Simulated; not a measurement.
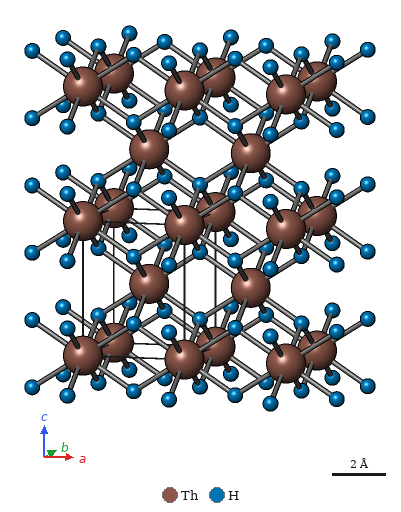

This is the input geometry for a relaxation of crystalline ThH2 (built on the ThH2 type) (coarse preliminary run). Style: ball-and-stick. Shown: the conventional cell (2 times the calculation's cell), repeated 2 × 1 × 2 with one cell outlined, slightly off an axis. Lengths and directions refer to the drawn axes.

Case: volume 13.736 Å^3/atom.

The calculation used an electronic-structure code, DFT PBE, scalar-relativistic, plane waves, PAW.

Input file:
```yaml
crystal:
  lattice:
    - [-2.0048394844, 2.0048394844, 2.5630553042]
    - [2.0048394844, -2.0048394844, 2.5630553042]
    - [2.0048394844, 2.0048394844, -2.5630553042]
  atoms:
    - { symbol: Th, position: [0.0, 0.0, 0.0] }
    - { symbol: H, position: [0.75, 0.25, 0.5] }
    - { symbol: H, position: [0.25, 0.75, 0.5] }
basis:
  ecutwfc: 420
  ecutrho_ratio: 4
kpoints:
  mp_grid: { grid: [6, 6, 6] }
hamiltonian:
  xc: pbe
scf:
  occupations: { method: gaussian, width: 0.05 }
output:
  forces: true
  stress: true
  eigenvalues: true
relax:
  f_tol: 0.04
  max_steps: 40
  cell: { stress_tol: 0.4, fix: [volume] }
```

Command:
```bash
dft run input.yaml --threads 4 --pin off --max-ram 8192MiB --backend cpu --events-out ev --progress --plain --runs-dir out
```

Where does the relaxation end?

No atom moves by more than 0.005 Å relative to the cell. The drawn cell changes at constant volume: a = b 4.010 → 4.027 Å (+0.4 %), c 5.126 → 5.081 Å (−0.9 %). The space group stays I4/mmm (No. 139). The energy falls by 0.3 meV per atom in 1 accepted move (2 points after the start). All forces vanish by symmetry, so only the cell relaxes. The pressure goes from −0.72 to −0.85 GPa. The SCF was repeated once at an unchanged geometry on a basis and grid sized afresh for the cell, which shifted the energy by less than 0.05 meV per atom at most.

The structure at the end:

```xyz
3
Lattice="-2.0137 2.0137 2.5406 2.0137 -2.0137 2.5406 2.0137 2.0137 -2.5406" Properties=species:S:1:pos:R:3 pbc="T T T"
Th    2.0137    2.0137   -2.5406
H     0.0000    2.0137    1.2703
H     2.0137    0.0000    1.2703
```

After the run, drawn alike:

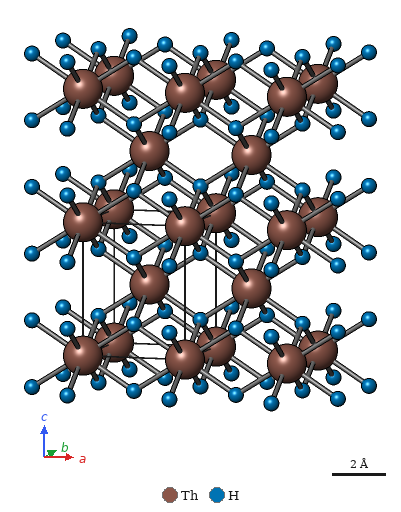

Run time: the PBE fixed-volume relaxation behind this (3 atoms in its input) needed 2.3 s of wall time on 4 threads of Arm Neoverse N1, with a peak memory of 0.32 GiB. The host was shared, so the time is rough. The program was a development build.
